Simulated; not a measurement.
## GaS/GaS (GaSe type multilayer): band gap by G0W0 on PBE

Wanted: the fundamental gap of GaS/GaS (GaSe type multilayer) with a many-body correction, and what it costs.

Calculated with an electronic-structure code; PBE, then G0W0 on it, plane waves, PAW.

## Step 1: Set-up

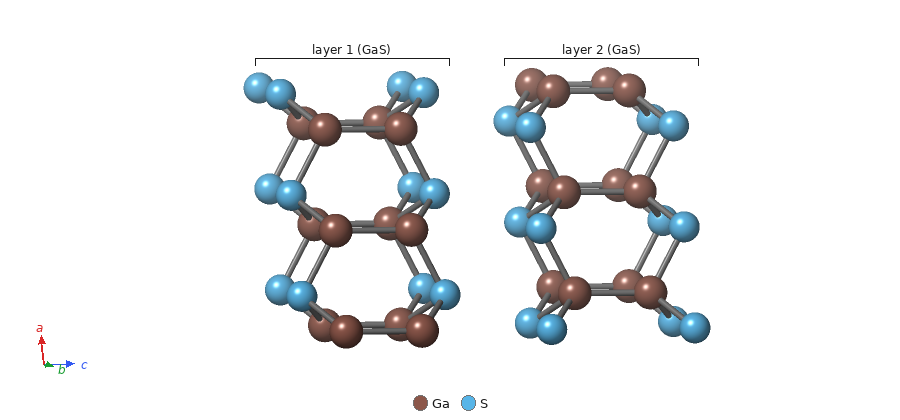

The cell as given, from the side, with the c axis across the page (gallium brown, sulfur blue). 3×2×1 cells are drawn.

The cell holds 8 atoms: 4 Ga and 4 S. Cell: a = 3.593 Å, b = 3.593 Å, c = 47.900 Å, α = 90.0°, β = 90.0°, γ = 120.0°. Regions: layer 1 (GaS), 4 atoms (2 Ga and 2 S); layer 2 (GaS), 4 atoms (2 Ga and 2 S). Vacuum lies along c.

The structure was relaxed with PBE-D3(BJ). The runs that relaxed it are not among those shown. The Coulomb interaction is cut off across the vacuum.

## Step 2: The PBE band structure

The cheap functional maps the bands first; the places of the edges decide which points the dearer methods must see.

This step: DFT, PBE, plane waves, PAW; PAW set soft_1.

input.yaml reads:

```yaml
crystal:
  lattice:
    - [3.592628867, 0.0, 0.0]
    - [-1.7963144335, 3.1113078652, 0.0]
    - [0.0, 0.0, 47.9]
  atoms:
    - { symbol: Ga, position: [0.3333333333, 0.6666666667, 0.444875124] }
    - { symbol: Ga, position: [0.3333333333, 0.6666666667, 0.393736938] }
    - { symbol: S, position: [0.6666666667, 0.3333333333, 0.467582251] }
    - { symbol: S, position: [0.6666666667, 0.3333333333, 0.3709468182] }
    - { symbol: Ga, position: [0.6666666667, 0.3333333333, 0.606263062] }
    - { symbol: Ga, position: [0.6666666667, 0.3333333333, 0.555124876] }
    - { symbol: S, position: [0.3333333333, 0.6666666667, 0.6290531818] }
    - { symbol: S, position: [0.3333333333, 0.6666666667, 0.532417749] }
  periodic: [true, true, false]
kpoints:
  mp_grid: { grid: [6, 6, 1] }
  band_path:
    path:
      - [0, 0, 0]
      - [0.5, 0, 0]
      - [0.3333333333333, 0.3333333333333, 0]
      - [0, 0, 0]
    npoints: 10
hamiltonian:
  xc: pbe
  pseudopotentials: { kind: paw, paw: { folder: soft_1 } }
scf:
  occupations: { method: fermi_dirac, width: 0.02 }
  n_extra_bands: 6
output:
  eigenvalues: true
  write_density: true
  write_potential: true
  elf: true
  volumetric_format: npy
```

Launch:

```sh
dft run input.yaml --threads 3 --pin off --max-ram 92160MiB --backend cuda --events-out ev --progress --plain --runs-dir out --devices 1 --max-vram 13GiB
```

Numbers of over 12 decimals in the logs are rounded to 6 here.

What it wrote:

```text
scf.n_extra_bands = 6 over 38 filled bands (N_el = 76.0): the run solves 44 bands
GPUs: using 1 of 1 available (devices: 1).
Engine: dft, x86_64-unknown-linux-gnu
Pseudopotentials: kind: paw
Pseudopotential: Ga, paw, valence charge 13, recommended cutoff 420 eV (normal), soft_1/Ga.paw
Pseudopotential: S, paw, valence charge 6, recommended cutoff 420 eV (normal), soft_1/S.paw
Functional definition: PBE
  parameter kappa = 0.804
  parameter beta = 0.066725
  exchange = pbe_x(kappa = kappa, mu = beta*pi^2/3)
  correlation = pbe_c(beta = beta)
device memory: the entry about to start is reckoned to put 5.9 GiB on a device that reports 61.9 GiB free (of which the cap on the GPU budget leaves the run 13.0 GiB)
GPU FFT provider: cuFFT
GPU libraries: cuBLAS 13.8.2, cuFFT 12.4.0, cuSOLVER 12.3.4
Crystal: 8 atoms, lattice volume = 535.415 Å³
Basis set: ecut = 420 eV, 10265 PW (Γ)
Bands: 44, of which v1, the nominal top of the filled ones, is band 38 counted from 1 (37 counted from 0)
Symmetry: 12 space group operations
Space group: P-3m1 (ITA 164), of the structure as read, at distance tolerance 8.1e-5 Å
k-points: 7 of 36
Non-local potential: Ga, projectors of the file, l = 0: 2, l = 1: 2, l = 2: 3, l = 3: 1
Non-local potential: S, projectors of the file, l = 0: 2, l = 1: 2, l = 2: 1
PAW form: soft (Blöchl's): semilocal exchange-correlation on the pseudo side does not see the compensation charge
PAW one-centre angular grid: Ga, 590 points (default); XC on 64 Gauss nodes
PAW one-centre angular grid: S, 110 points (default); XC on 64 Gauss nodes
Initial density: superposition of atomic densities (neutral atoms: chi_scale 0, normalization atom)
Initial wavefunctions: pseudopotential atomic-orbital guess
GPU buffer pool allocated for 202500 grid points (all kernels)
GPU transforms: local potential and band sums: pruned to the plane-wave sphere, on 25×25×324
Functional: x = pbe(κ = 0.804, μ = 0.219515), c = pbe(β = 0.066725)
SCF iter   1: F=—  HF=-18746.404907 eV  |F-HF|=—  |Δ(HF+E_count)|=         —  Δρ=2.49e-2  dr2=3.78e0  ethr=3.10e-3  ⟨swp⟩=12.6  Hψ=1878  notcnv=0
preconditioner: auto → Resta (q_TF=auto, 1.971 Å⁻¹)  ε∞=2.1  [insulator: Δε(μ)=2.366 eV  Ē_g=13.326 eV  σ=0.020 eV  W_gap=1.00  n_scr=30 (ndim 8)  ℏωp=14.0 eV  f_vac=0.665  D(μ)=0.00/eV (n_scr^D=0)  ε∞_Penn≈2.1  vacuum switching on, ρ_ref=1.3e-2 e/Å³]
SCF iter   2: F=—  HF=-18745.589180 eV  |F-HF|=—  |Δ(HF+E_count)|=   8.16e-1  Δρ=1.31e-2  dr2=7.18e-1  ethr=3.10e-3  ⟨swp⟩=4.9  Hψ=817  notcnv=0  defer=14
SCF iter   3: F=—  HF=-18745.540989 eV  |F-HF|=—  |Δ(HF+E_count)|=   4.82e-2  Δρ=5.66e-3  dr2=1.60e-1  ethr=9.45e-4  ⟨swp⟩=4.1  Hψ=670  notcnv=0  defer=14
SCF iter   4: F=—  HF=-18745.531348 eV  |F-HF|=—  |Δ(HF+E_count)|=   9.64e-3  Δρ=1.58e-3  dr2=9.52e-3  ethr=2.11e-4  ⟨swp⟩=3.6  Hψ=722  notcnv=0  defer=14
SCF iter   5: F=—  HF=-18745.532157 eV  |F-HF|=—  |Δ(HF+E_count)|=   8.09e-4  Δρ=4.05e-4  dr2=2.81e-3  ethr=1.25e-5  ⟨swp⟩=3.0  Hψ=800  notcnv=0  defer=14
SCF iter   6: F=—  HF=-18745.531763 eV  |F-HF|=—  |Δ(HF+E_count)|=   3.94e-4  Δρ=1.98e-4  dr2=5.22e-4  ethr=3.70e-6  ⟨swp⟩=2.6  Hψ=625  notcnv=0  defer=14
SCF iter   7: F=—  HF=-18745.531884 eV  |F-HF|=—  |Δ(HF+E_count)|=   1.21e-4  Δρ=9.43e-5  dr2=8.83e-5  ethr=6.86e-7  ⟨swp⟩=3.6  Hψ=636  notcnv=0  defer=14
SCF iter   8: F=—  HF=-18745.532074 eV  |F-HF|=—  |Δ(HF+E_count)|=   1.91e-4  Δρ=3.11e-5  dr2=7.73e-6  ethr=1.16e-7  ⟨swp⟩=2.9  Hψ=644  notcnv=0  defer=14
SCF iter   9: F=—  HF=-18745.532082 eV  |F-HF|=—  |Δ(HF+E_count)|=   7.54e-6  Δρ=5.92e-6  dr2=3.40e-7  ethr=1.02e-8  ⟨swp⟩=3.0  Hψ=662  notcnv=0  defer=14
SCF iter  10: F=-18745.532082 eV  HF=-18745.532082 eV  |F-HF|=1.99e-9  |Δ(HF+E_count)|=   2.02e-7  Δρ=1.43e-6  dr2=1.13e-8  ethr=1.32e-10  ⟨swp⟩=16.3  Hψ=1327  notcnv=0
SCF 1 converged in 10 iterations: F = -18745.532082 eV  dr2 = 1.13e-8
  greatest PAW one-centre occupation: 0.995 electrons in one spin orbital (limit 2), on the Ga atom at site 4 (counted from 0), in its partial waves of l = 2
device memory: the entry about to start is reckoned to put 4.2 GiB on a device that reports 69.3 GiB free (of which the cap on the GPU budget leaves the run 13.0 GiB)
NSCF: frozen V_eff on 31 k-points
WARN: The output density's exchange-correlation potential varies sharply where the density is thin. Do not read a vacuum level from v_tot or v_xc, or from such a field of the output density. On a cell that repeats whose density bears no net charge and no dipole along the vacuum's axis use v_es (v_loc + v_h of the components); under efield.dipole_correction with no amplitude use v_es + v_field, which holds any externa [...]
SCF converged after 10 iterations
Free energy (F): -18745.532082 eV
Harris-Foulkes:  -18745.532082 eV  (|F-HF|=1.99e-9)
Internal energy: -18745.532082 eV  (E = F + TS)
E sigma→0 (E₀):  -18745.532082 eV
Fermi energy:    -4.923382 eV
--- Per-component energies (eV) ---
  E_band       = -1219.071115
  E_kinetic    = 867.848832
  E_local      = -339622.513348  (includes V_loc(G=0)·N_el)
  E_nonlocal   = -233.489173
  E_hartree    = 169994.447970
  E_xc         = -607.604024
  E_vxc        = -552.841357  (∫ρ·V_xc dr)
  E_paw        = -10400.406274  (= ΣΔE_a)
  E_vpaw       = -1666.974206  (= ΣTr[D̂ρ^β])
  E_aug_tail   = -0.000848  (compensation charges beyond the density's cutoff)
  E_ewald      = 161256.184782
  E_smearing   = -0.000000  (= −TS)
  E_closure    = 0.000000  (closes the sum)
  Σ components = -18745.532082   (vs F -18745.532082, Δ=0.00e0)
--- Band table (eV; the first three rows and the last of 7) ---
  k-point 0: bands = [... 34 lower, -6.9813, -6.9813, -6.6793, -5.9757, -3.7800, -3.4101, -2.6731, -2.5627, ... 2 higher]
  k-point 1: bands = [... 34 lower, -7.3746, -7.3232, -6.4376, -6.0029, -2.7709, -2.6496, -2.4260, -2.2781, ... 2 higher]
  k-point 2: bands = [... 34 lower, -7.9604, -7.8935, -6.7342, -6.6838, -3.6348, -3.3630, -3.1514, -2.9552, ... 2 higher]
  k-point 6: bands = [... 34 lower, -7.9200, -7.9200, -7.5324, -7.5324, -3.6711, -3.4074, -2.3834, -2.3834, ... 2 higher]
```

Elapsed: 6.8 s, on 1 × NVIDIA H100 80GB HBM3 (shared by 6 runs) with 3 threads of AMD EPYC 7R13 (Zen 3), shared host; peak memory 1 GiB; 5.6 s of CPU time.

Numbers from this step:

```yaml
filled_bands: 38
gap: 2.079 eV
valence_top_at: k = (0.100, 0.000, 0.000)
conduction_bottom_at: M
least_direct_gap: 2.196 eV
cell_height: 47.9 Å
thickness_between_outer_atoms: 12.36 Å
ionisation_potential_top_face: 5.947 eV
electron_affinity_top_face: 3.868 eV
```

The gap is indirect, with the least direct gap 0.12 eV higher.

The electronic bands at the labelled points (eV, zero at the top of the highest nominally filled band):

| point | band 35 | band 36 | band 37 | band 38 | band 39 | band 40 | band 41 | band 42 |
| --- | --- | --- | --- | --- | --- | --- | --- | --- |
| Γ | -1.03 | -1.03 | -0.73 | -0.03 | 2.17 | 2.54 | 3.27 | 3.38 |
| M | -2.19 | -2.05 | -1.66 | -1.40 | 2.08 | 2.24 | 2.37 | 2.62 |
| K | -1.97 | -1.97 | -1.59 | -1.59 | 2.28 | 2.54 | 3.56 | 3.56 |
| Γ | -1.03 | -1.03 | -0.73 | -0.03 | 2.17 | 2.54 | 3.27 | 3.38 |

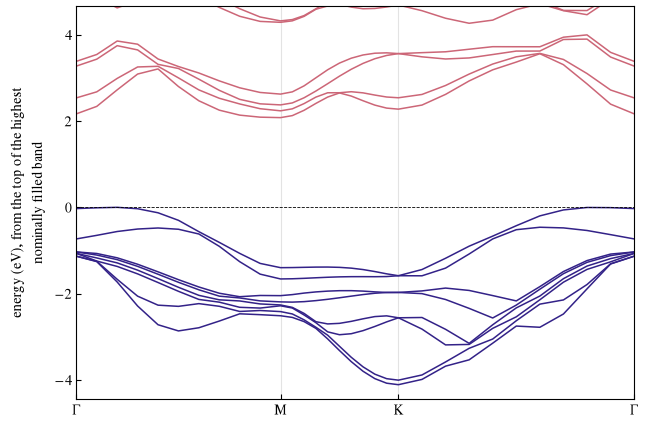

Electronic bands along the path; lines of filled and empty bands in two colours.

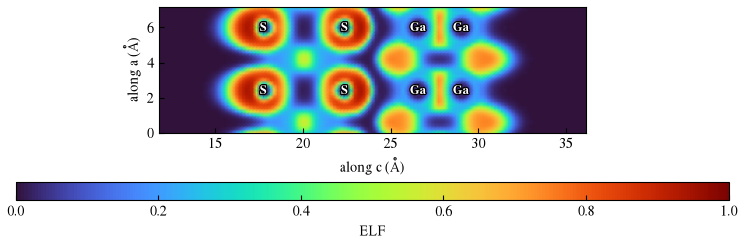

ELF in the ca plane at fractional y = 0.333, with atoms of S and Ga within 0.2 Å of it. It is the smooth field of the valence electrons, not physical close to the nuclei. The far vacuum is left out of the map.

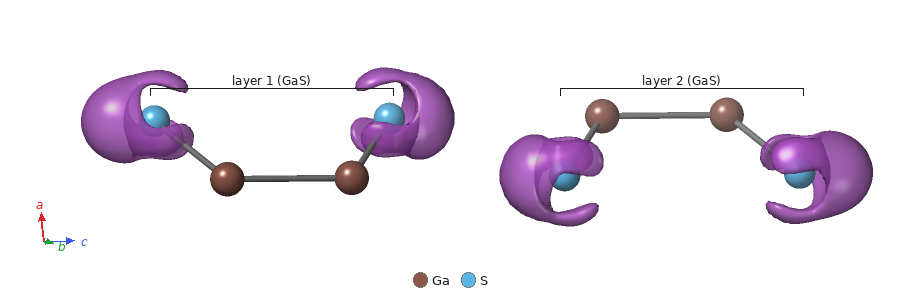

Surface of ELF = 0.85.

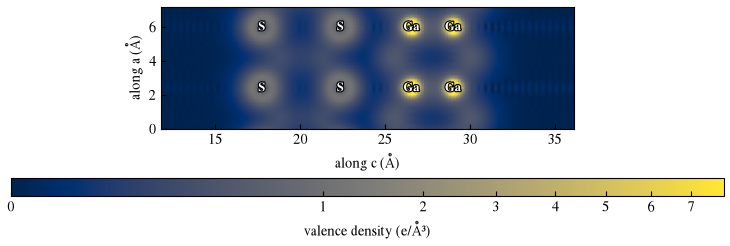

Valence density in the ca plane at fractional y = 0.333, with atoms of S and Ga within 0.2 Å of it. It is the smooth field of the valence electrons, not physical close to the nuclei. The colour scale is stretched toward low values. The far vacuum is left out of the map.

## Step 3: One-shot GW

Now the one-shot GW correction: screening in the RPA, then the self-energy of the levels asked for. This step takes PAW set soft_1 files.

This step: G0W0 on PBE, plane waves, PAW; PAW set soft_1.

input.yaml, the sections that differ from step 2:

```yaml
kpoints:
  mp_grid: { grid: [6, 6, 1] }
scf:
  occupations: { method: fixed }
  convergence: { dr2_threshold: 1.0e-10 }
gw:
  n_empty_bands: 712
  ecut_chi: 70.0
  qp_bands: [v2, c2]
  qp_kpoints: band_edges
  screening: { model: contour_deformation }
# crystal, hamiltonian: as in step 2
# output: removed
```

What it wrote:

```text
GPUs: using 1 of 1 available (devices: 1).
[...]
GPU FFT provider: cuFFT
GPU libraries: cuBLAS 13.8.2, cuFFT 12.4.0, cuSOLVER 12.3.4
Crystal: 8 atoms, lattice volume = 535.415 Å³
Basis set: ecut = 420 eV, 10265 PW (Γ)
Bands: 46, of which v1, the nominal top of the filled ones, is band 38 counted from 1 (37 counted from 0)
Symmetry: 12 space group operations
[...]
k-points: 7 of 36
[...]
GPU buffer pool allocated for 202500 grid points (all kernels)
[...]
SCF iter   1: F=—  HF=-18746.400884 eV  |F-HF|=—  |Δ(HF+E_count)|=         —  Δρ=2.49e-2  dr2=3.77e0  ethr=3.10e-3  ⟨swp⟩=6.9  Hψ=1454  notcnv=0  defer=38
[...]
SCF iter  13: F=-18745.532082 eV  HF=-18745.532082 eV  |F-HF|=3.64e-11  |Δ(HF+E_count)|=  3.46e-10  Δρ=7.31e-8  dr2=5.39e-11  ethr=1.00e-12  ⟨swp⟩=20.4  Hψ=1910  notcnv=0
SCF 1 converged in 13 iterations: F = -18745.532082 eV  dr2 = 5.39e-11
[...]
NSCF: frozen V_eff on 7 k-points
the band table was solved once the SCF had ended and its energy, with any forces and stress, was formed, with the checks that follow a solve (1717 applications of the Hamiltonian). They found nothing against the state; the energy, forces and stress were not computed again (output.eigenvalues in the input reference)
[...]
G₀W₀ screening: q 1/7
[... further progress lines ...]
SCF converged after 13 iterations
Free energy (F): -18745.532082 eV
[...]
Internal energy: -18745.532082 eV  (E = F + TS)
E sigma→0 (E₀):  -18745.532082 eV
Fermi energy:    -5.975696 eV
[...]
--- Band table (eV; the first three rows and the last of 7) ---
  k-point 0: bands = [... 34 lower, -6.9813, -6.9813, -6.6793, -5.9757, -3.7800, -3.4101, -2.6731, -2.5627, ... 4 higher]
  k-point 1: bands = [... 34 lower, -7.3746, -7.3232, -6.4376, -6.0029, -2.7709, -2.6497, -2.4260, -2.2781, ... 4 higher]
  k-point 2: bands = [... 34 lower, -7.9604, -7.8935, -6.7342, -6.6839, -3.6348, -3.3630, -3.1514, -2.9552, ... 4 higher]
  k-point 6: bands = [... 34 lower, -7.9201, -7.9201, -7.5324, -7.5324, -3.6711, -3.4074, -2.3835, -2.3835, ... 4 higher]
  ° read free of the cell's end (the report's vacuum.weakly_bound_levels)
--- G₀W₀: contour deformation, 6 samples at zero and on the imaginary axis and 2 off it, 36 q-points, 712 empty bands' worth ---
  eigenvalues of the whole cell's RPA ε∞ on this k-mesh (on a slab, of 1 + 4πα/V) = 1.2576, 2.8922, 2.8922; static W/v taken at q = 0 is 0.478215
  bands read: the sum over 750 bands ends inside a degenerate multiplet in 1 slot, whose members it reads at an even weight; the widest, k=6: bands 750 to 751 (counted from 1) at 1/2 each
  gw.qp_kpoints: band_edges: 6 of 7 stored k-points solved, in 1 pass; an edge of the gap read off the rows below is read off those points alone
    valence top: of the k-points left out ik 5 came nearest to being solved in a further pass, in band 38 (counted from 1, as in the quasiparticle table): it holds the edge there only if its correction is more favourable than any solved in that band by at least 1.103 eV; those differ by 0.139 eV
    conduction bottom: of the k-points left out ik 5 came nearest to being solved in a further pass, in band 39 (counted from 1, as in the quasiparticle table): it holds the edge there only if its correction is more favourable than any solved in that band by at least 0.596 eV; those differ by 0.519 eV
    ik  band        ε_KS         Σx   Σc(E_QP)       V_xc       Z   E_QP_lin       E_QP  E_QP is
     0    37     -6.6793   -16.3316     1.7112   -13.9073  0.7579    -7.4016    -7.3924  root
     0    38     -5.9757   -16.8254     1.4909   -14.7570  0.7636    -6.5578    -6.5531  root
     0    39     -3.7800   -10.2725    -3.4882   -14.5124  0.7867    -3.0211    -3.0283  root
     0    40     -3.4101   -10.4510    -3.5671   -14.8318  0.7811    -2.5873    -2.5965  root
     1    37     -6.4376   -16.5751     1.6719   -14.2183  0.7608    -7.1301    -7.1225  root
     1    38     -6.0029   -17.1177     1.5829   -14.9332  0.7627    -6.6096    -6.6045  root
     1    39     -2.7709   -10.6177    -3.7177   -15.2038  0.7745    -1.8906    -1.9026  root
     1    40     -2.6497   -10.4177    -3.7705   -15.0703  0.7736    -1.7545    -1.7675  root
     2    37     -6.7342   -16.6506     1.6885   -14.2952  0.7596    -7.4085    -7.4011  root
     2    38     -6.6839   -16.7473     1.6796   -14.3998  0.7601    -7.3591    -7.3518  root
     2    39     -3.6348    -7.6107    -3.4559   -11.5265  0.7918    -3.1721    -3.1748  root
     2    40     -3.3630    -7.9485    -3.4945   -11.9548  0.7869    -2.8475    -2.8512  root
     3    37     -7.6074   -15.9461     1.8427   -13.3550  0.7534    -8.3678    -8.3556  root
     3    38     -7.3457   -16.1116     1.7351   -13.6616  0.7584    -8.0706    -8.0607  root
     3    39     -3.8677    -8.2063    -3.3006   -11.9198  0.7895    -3.4526    -3.4548  root
     3    40     -3.7100    -8.9283    -3.4432   -13.0119  0.7885    -3.0644    -3.0696  root
     4    37     -6.4656   -16.8362     1.6616   -14.5131  0.7611    -7.1339    -7.1270  root
     4    38     -6.3732   -17.0553     1.6740   -14.7444  0.7607    -7.0163    -7.0100  root
     4    39     -2.5796    -8.1099    -3.6373   -12.2988  0.7801    -2.0230    -2.0281  root
     4    40     -2.4581    -8.4551    -3.6788   -12.7294  0.7767    -1.8563    -1.8626  root
     6    37     -7.5324   -16.4076     1.8297   -13.8615  0.7581    -8.2583    -8.2488  root
     6    38     -7.5324   -16.4076     1.8297   -13.8615  0.7581    -8.2583    -8.2488  root
     6    39     -3.6711    -7.1624    -3.2940   -10.8055  0.7902    -3.3204    -3.3220  root
     6    40     -3.4074    -7.5334    -3.3528   -11.2721  0.7858    -3.0195    -3.0216  root
```

It took 55 s on 1 × NVIDIA H100 80GB HBM3 (shared by 6 runs) with 3 threads; peak memory 3 GiB.

Numbers from this step:

```yaml
bands_summed: 750
plane_waves_in_the_screening_matrix: 755
q_points_in_the_mesh: 36
g0w0_gap_on_the_mesh: 3.098 eV
k_of_the_valence_top: 0, 0, 0
k_of_the_conduction_bottom: 0, -0.5, 0
starting_gap_on_the_mesh: 2.108 eV
z_at_the_valence_top: 0.7636
z_at_the_conduction_bottom: 0.7895
least_direct_g0w0_gap_on_the_computed_points: 3.525 eV
```

The gap on the mesh goes from 2.11 eV to 3.10 eV, a correction of +0.99 eV. Between the two edge states, bare exchange in place of the xc potential would open the gap by 5.78 eV, and correlation takes back 4.79 eV. The start differs from the 2.08 eV found before because this mesh misses an edge.

Limits: finite bands, cutoff and mesh; coarse mesh for a sheet; no spin-orbit coupling. v1 is the top filled band, c1 the lowest empty one. The levels before and after the correction (eV, zero at the valence-band top of each column):

|  | conduction bottom | valence top |
| --- | --- | --- |
| Kohn-Sham | 2.11 | 0.00 |
| G0W0 | 3.10 | 0.00 |

|  | level | occupation | energy (eV) |
| --- | --- | --- | --- |
| Kohn-Sham | Γ v2 | 2 | -0.704 |
| Kohn-Sham | Γ v1 | 2 | 0.000 |
| Kohn-Sham | Γ c1 | 0 | 2.196 |
| Kohn-Sham | Γ c2 | 0 | 2.566 |
| Kohn-Sham | (0 -0.5 0) v2 | 2 | -1.632 |
| Kohn-Sham | (0 -0.5 0) v1 | 2 | -1.370 |
| Kohn-Sham | (0 -0.5 0) c1 | 0 | 2.108 |
| Kohn-Sham | (0 -0.5 0) c2 | 0 | 2.266 |
| G0W0 | Γ v2 | 2 | -0.839 |
| G0W0 | Γ v1 | 2 | 0.000 |
| G0W0 | Γ c1 | 0 | 3.525 |
| G0W0 | Γ c2 | 0 | 3.957 |
| G0W0 | (0 -0.5 0) v2 | 2 | -1.802 |
| G0W0 | (0 -0.5 0) v1 | 2 | -1.508 |
| G0W0 | (0 -0.5 0) c1 | 0 | 3.098 |
| G0W0 | (0 -0.5 0) c2 | 0 | 3.484 |

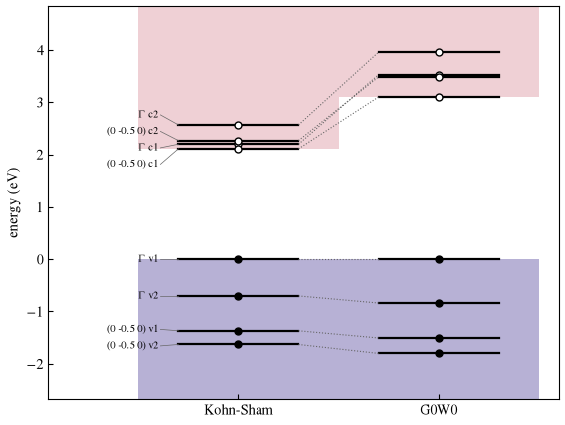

Levels before and after the correction. Shaded: valence and conduction bands. Filled marks are occupied levels, open marks empty ones.

How the two edges are built up, in eV (the quasiparticle level is the starting level plus Σx plus Σc less Vxc):

| run | edge | start | Σx | Σc | Vxc | Z | QP |
| --- | --- | --- | --- | --- | --- | --- | --- |
| G0W0 | valence top | -5.98 | -16.83 | 1.49 | -14.76 | 0.76 | -6.55 |
| G0W0 | conduction bottom | -3.87 | -8.21 | -3.30 | -11.92 | 0.79 | -3.45 |

The mesh misses an edge: the PBE gap is 2.11 eV on it and 2.08 eV over path and its own mesh together. Taking the shift of +0.99 eV as rigid gives 3.07 eV for the zone.

[end of part 1 of 2]

[Paths, hosts, dates, memory and timing lines, banners, echoed tables and standing remarks are left out of the program output.]

[Logs are printed without paths, hosts, clocks, repeated set-up lines and the standing remarks that a program may print on its own settings, such as how far it seeks lower states.]

[Runs of the session that timed out or met a known fault of the program may be left out.]

[Cells called generated may have been cut or substituted from an entry of the Crystallography Open Database or the Materials Project.]

[Hosts, paths, dates, database ids (printed as entryN), source tags and the programs' standing remarks are cut or masked in the printed files.]
